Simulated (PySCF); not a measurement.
# C3H9Ga: geometry, electronic excitations

Aim: predict the electronic excitations of C3H9Ga (`CC[CH2][GaH2]`).

The runs use PySCF 2.14.0, with density-fitted response routines of our own; the level of theory stands in each step. All values are computed, except where a source is named. Atoms are numbered from 0 throughout.

## Step 1: Starting geometry

13 atoms, charge 0, multiplicity 1; geometry from: GFN2-xTB. The atoms were then displaced at random by about 0.01 Å, so the start is not that level's minimum.

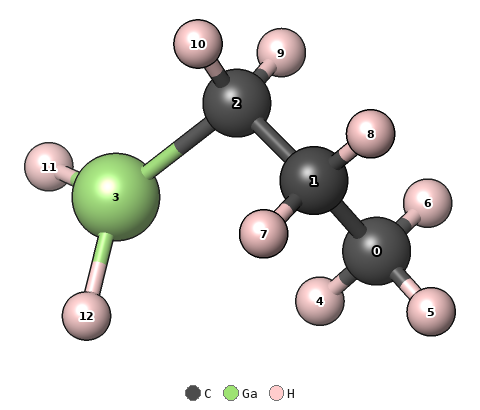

The starting geometry (carbon dark grey, gallium green, hydrogen pink), atoms numbered.

## Step 2: Optimising the geometry at PBE0-D3(BJ)/def2-SVP

Job settings and geometry (Å):

```
{"job": {"xc": "PBE0", "basis": "def2-SVP", "d3": "d3bj", "grid": 1, "shake": 0.01, "kind": "geom"}, "charge": 0, "multiplicity": 1}
C     -1.258060     0.227570    -1.022140
C     -0.842450    -0.338060     0.304500
C      0.568210    -0.890710     0.209500
Ga     1.877700     0.687740    -0.115440
H     -0.581600     1.039050    -1.338160
H     -2.280140     0.685730    -0.958800
H     -1.270010    -0.513410    -1.801610
H     -0.853410     0.460900     1.064580
H     -1.538600    -1.111560     0.630510
H      0.656060    -1.633060    -0.576860
H      0.827780    -1.418360     1.157010
H      3.269950     0.639080    -0.814900
H      1.430400     2.148200     0.390230
```

Run with:

```
OMP_NUM_THREADS=1 python probes_run.py task.json out
```

This one command runs all jobs of the session in turn.

The program printed:

```text
step   0  E = -2043.83239025  max force = 0.023934
step   1  E = -2043.83805107  max force = 0.004823
step   2  E = -2043.83833818  max force = 0.002381
step   3  E = -2043.83842520  max force = 0.001395
step   4  E = -2043.83848915  max force = 0.000851
step   5  E = -2043.83850729  max force = 0.000630
step   6  E = -2043.83851876  max force = 0.000456
step   7  E = -2043.83851997  max force = 0.000370
optimisation converged
```

Wall time 43 s (1 thread of Arm Neoverse V1, shared host); peak memory 0.52 GiB.

Along the way:

```tsv
step	energy from step 0 (eV)	largest force component (eV/Å)
0	0.0000	1.2307
1	-0.1540	0.2480
2	-0.1619	0.1224
3	-0.1642	0.0717
4	-0.1660	0.0438
5	-0.1665	0.0324
6	-0.1668	0.0234
7	-0.1668	0.0190
```

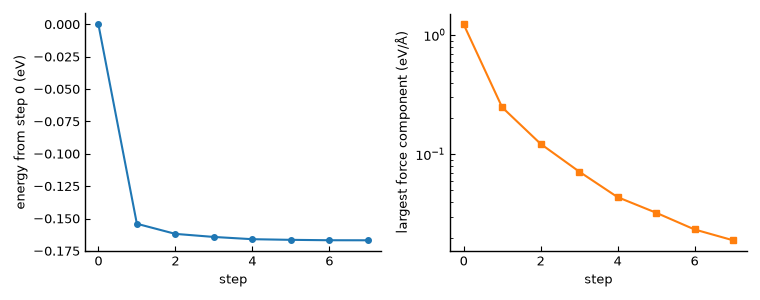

Energy and largest force along the relaxation.

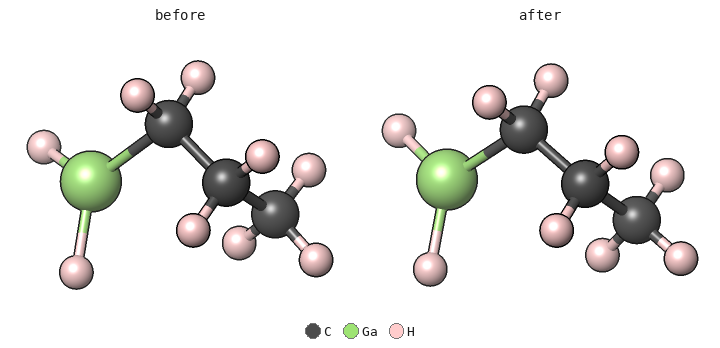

The geometry before (left) and after (right).

Close pairs (by a distance rule), those that changed most:

```tsv
bond	before (Å)	after (Å)	change (Å)
C2–Ga3	2.077	1.977	-0.099
Ga3–H12	1.609	1.579	-0.030
C0–H6	1.076	1.102	+0.027
C0–H5	1.122	1.101	-0.021
C0–C1	1.501	1.521	+0.020
C2–H9	1.085	1.105	+0.020
Ga3–H11	1.559	1.577	+0.018
C1–H8	1.091	1.105	+0.014
```

The final coordinates are the input of the step that follows.

```tsv
at the end point	value
point group (found at 0.08 Å tolerance)	C1
rotational constants (GHz, main isotopes)	10.316, 2.204, 1.977
dipole moment (D)	0.90
```

## Step 3: Ultraviolet spectrum: PBE0/def2-TZVPD

Job settings and geometry (Å):

```
{"job": {"kind": "uv", "xc": "PBE0", "basis": "def2-TZVPD"}, "charge": 0, "multiplicity": 1}
C     -1.350168     0.280046    -1.014408
C     -0.849230    -0.335003     0.283432
C      0.605197    -0.790916     0.202174
Ga     1.923846     0.650327    -0.102505
H     -0.760288     1.173574    -1.286021
H     -2.402186     0.595928    -0.942834
H     -1.272410    -0.433742    -1.850879
H     -0.963364     0.400098     1.099181
H     -1.500198    -1.185792     0.554009
H      0.734231    -1.567318    -0.572756
H      0.916426    -1.275498     1.147927
H      3.352459     0.336078    -0.690746
H      1.572148     2.135314     0.301705
```

Method: TDDFT PBE0/def2-TZVPD, vertical, gas phase, core orbitals frozen in the response.

The program printed:

```text
coarse grid: 45208 points
cycle   1  E = -2044.1257423443  dE = -4.400e-01  |g| = 7.894e-01  |ddm| = 3.337e+00
cycle   2  E = -2044.0658651661  dE =  5.988e-02  |g| = 1.059e+00  |ddm| = 2.040e+00
cycle   3  E = -2044.2039079220  dE = -1.380e-01  |g| = 3.499e-02  |ddm| = 1.147e+00
cycle   4  E = -2044.2040992018  dE = -1.913e-04  |g| = 2.475e-02  |ddm| = 7.895e-02
cycle   5  E = -2044.2042475226  dE = -1.483e-04  |g| = 4.381e-03  |ddm| = 2.786e-02
cycle   6  E = -2044.2042517483  dE = -4.226e-06  |g| = 9.775e-04  |ddm| = 7.083e-03
final grid: 95264 points
cycle   7  E = -2044.2042132960  dE = -5.323e-08  |g| = 1.143e-03  |ddm| = 1.962e-02
cycle   8  E = -2044.2042131444  dE =  1.516e-07  |g| = 1.409e-03  |ddm| = 3.026e-03
cycle   9  E = -2044.2042135935  dE = -4.491e-07  |g| = 9.720e-05  |ddm| = 1.466e-03
cycle  10  E = -2044.2042135959  dE = -2.425e-09  |g| = 1.273e-05  |ddm| = 1.377e-04
cycle  11  E = -2044.2042135960  dE = -4.411e-11  |g| = 4.761e-06  |ddm| = 3.435e-05
converged SCF energy = -2044.2042135960

Static polarisability (au): isotropic 69.984, principal 59.979 68.241 81.732

Singlet excitations
state   eV       nm        f      main configurations
  1   4.6755    265.2   0.00128   H->L 0.99
  2   5.3222    233.0   0.00014   H-1->L 0.99
  3   6.7064    184.9   0.01434   H->L+1 0.96
  4   6.9544    178.3   0.00020   H-2->L 0.98
  5   7.1449    173.5   0.00506   H-3->L 0.91
  6   7.3006    169.8   0.16725   H->L+2 0.81
  7   7.4862    165.6   0.01760   H->L+3 0.81
  8   7.5593    164.0   0.04879   H-1->L+1 0.88
  9   7.6353    162.4   0.00558   H->L+5 0.72, H-4->L 0.23
 10   7.6472    162.1   0.06020   H-4->L 0.56, H->L+5 0.24, H->L+4 0.12

Triplet excitations (Tamm-Dancoff, eV): 4.3399 4.8171 6.3583 6.7619
```

It took 39 s on 1 thread of Arm Neoverse V1, shared host; peak memory 1 GiB.

The orbitals next to the gap, with their largest atomic shares:

```tsv
orbital	eV	atoms
HOMO−3	-9.64	C0 26 %, C2 25 %, C1 20 %
HOMO−2	-9.41	C1 29 %, C0 17 %, H7 15 %
HOMO−1	-8.20	Ga3 38 %, H11 26 %, H12 25 %
HOMO	-7.48	C2 36 %, Ga3 22 %, C1 12 %
LUMO	-1.36	Ga3 55 %, C2 12 %, H11 10 %
LUMO+1	0.31	Ga3 32 %, C2 13 %, C0 13 %
LUMO+2	0.73	Ga3 44 %, H12 15 %, C2 13 %
```

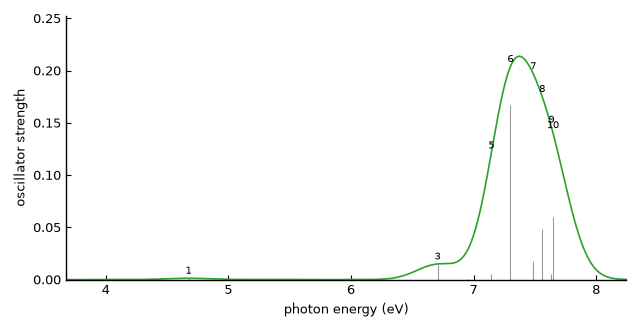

Absorption spectrum from the 10 singlet states computed; above the last one it falls off for lack of states. Lines are broadened to a width of 0.40 eV (Gaussian).

Ground-state properties from the same run:

```tsv
property	computed
dipole moment (D)	0.90
polarisability (Å³)	10.37
HOMO–LUMO gap (eV)	6.11
−ε(HOMO) (eV)	7.48
```

## Step 4: What came out

| quantity | value |
| --- | --- |
| point group | C1 |
| rotational constants (main isotopes) | 10.32, 2.20, 1.98 GHz |
| lowest singlet (PBE0/def2-TZVPD) | 4.68 eV (265 nm), f = 0.001 |
| brightest single state of those computed | state 6, 7.30 eV, f = 0.167 |
| lowest triplet | 4.34 eV |

In words: Relaxing lowered the energy by 0.167 eV in 7 steps; the close pair that moved most is C2–Ga3, from 2.077 to 1.977 Å. The lowest singlet, at 4.68 eV, is HOMO→LUMO 0.99 and is weak; of the 10 states computed, the strongest absorption comes from state 6 at 7.30 eV. The lowest triplet lies 0.34 eV below the lowest singlet (triplets in Tamm-Dancoff, singlets in full TDDFT).
